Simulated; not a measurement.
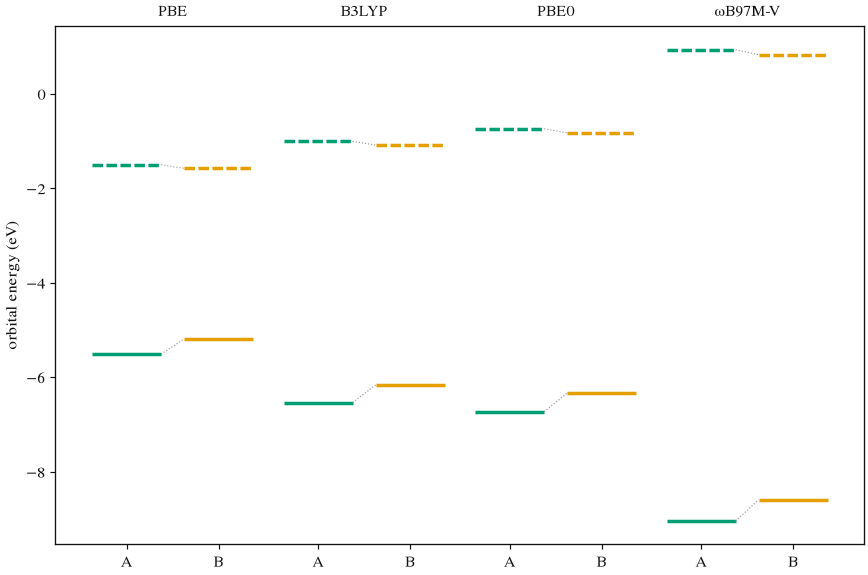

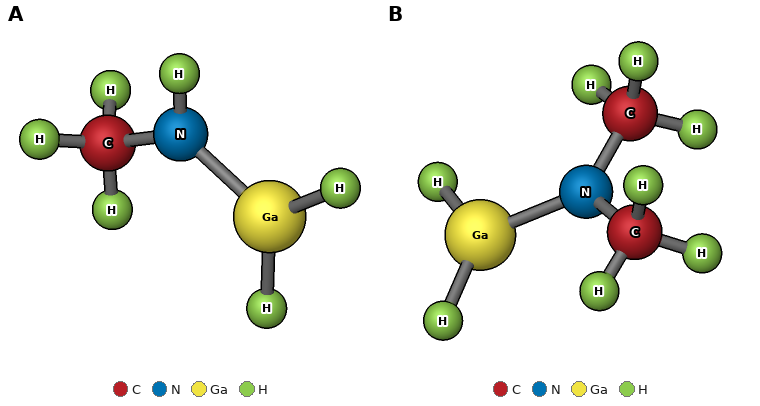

One change: A, CH₆GaN (SMILES C[NH][GaH2]), becomes B, C₂H₈GaN (SMILES C[N](C)[GaH2]). H on N is replaced by CH₃. HOMO (solid) and LUMO (dashed) computed in def2-TZVPP at PBE0-D4/def2-TZVP geometries, both minima by their frequencies, gas phase. Empty levels above zero depend strongly on the basis.

What does the change do to HOMO and LUMO?

PBE: the HOMO rises by 0.32 eV, the LUMO falls by 0.08 eV, and the separation goes from 4.01 to 3.61 eV. B3LYP: the HOMO rises by 0.37 eV, the LUMO falls by 0.08 eV, and the separation goes from 5.53 to 5.08 eV. PBE0: the HOMO rises by 0.39 eV, the LUMO falls by 0.08 eV, and the separation goes from 5.99 to 5.51 eV. ωB97M-V: the HOMO rises by 0.45 eV, the LUMO falls by 0.11 eV, and the separation goes from 9.97 to 9.42 eV.

Do the functionals agree on the effect?

They agree on the direction for both levels; the HOMO shift lies between 0.32 and 0.45 eV and the LUMO shift between −0.11 and −0.08 eV, while the separations themselves differ by up to 6.0 eV between functionals.
